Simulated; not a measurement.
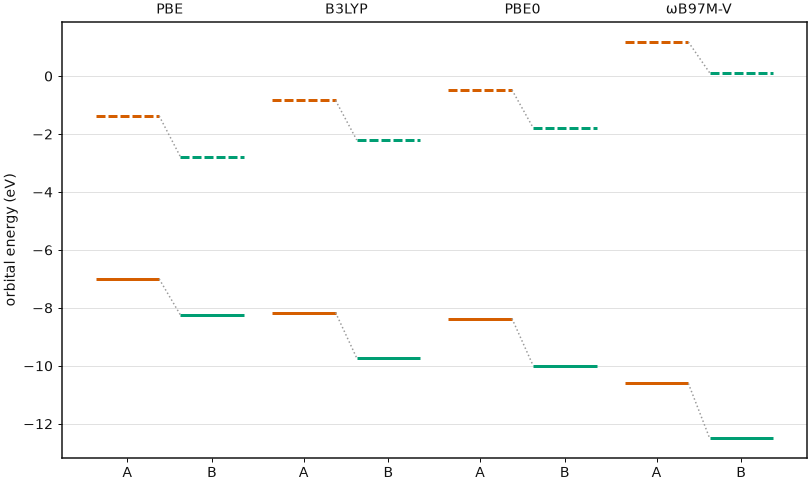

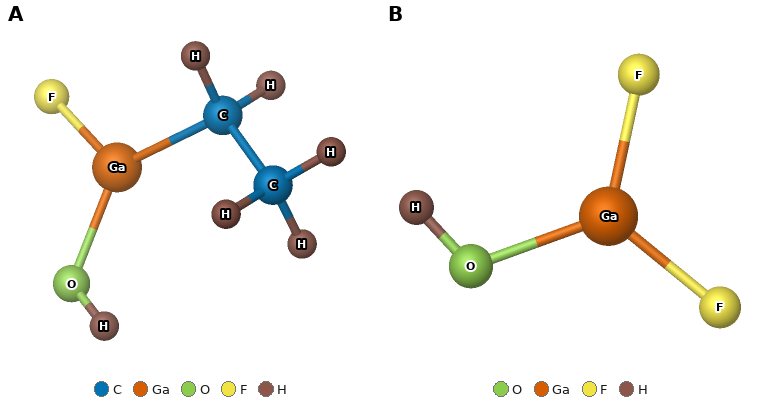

One change: A, C₂H₆FGaO (SMILES C[CH2][Ga]([OH])[F]), becomes B, GaHOF₂ (SMILES [OH][Ga]([F])[F]). C₂H₅ on Ga is replaced by F. HOMO (solid) and LUMO (dashed) computed in def2-TZVPP at PBE0-D4/def2-TZVP geometries, both minima by their frequencies, gas phase. Empty levels above zero depend strongly on the basis.

Question: What does the change do to HOMO and LUMO?

Answer: PBE: the HOMO falls by 1.24 eV, the LUMO falls by 1.40 eV, and the separation goes from 5.63 to 5.46 eV. B3LYP: the HOMO falls by 1.57 eV, the LUMO falls by 1.37 eV, and the separation goes from 7.32 to 7.53 eV. PBE0: the HOMO falls by 1.63 eV, the LUMO falls by 1.31 eV, and the separation goes from 7.89 to 8.21 eV. ωB97M-V: the HOMO falls by 1.88 eV, the LUMO falls by 1.06 eV, and the separation goes from 11.79 to 12.61 eV.

Question: Do the functionals agree on the effect?

Answer: They agree on the direction for both levels; the HOMO shift lies between −1.88 and −1.24 eV and the LUMO shift between −1.40 and −1.06 eV, while the separations themselves differ by up to 7.1 eV between functionals.

Note: one conformer of each flexible molecule.
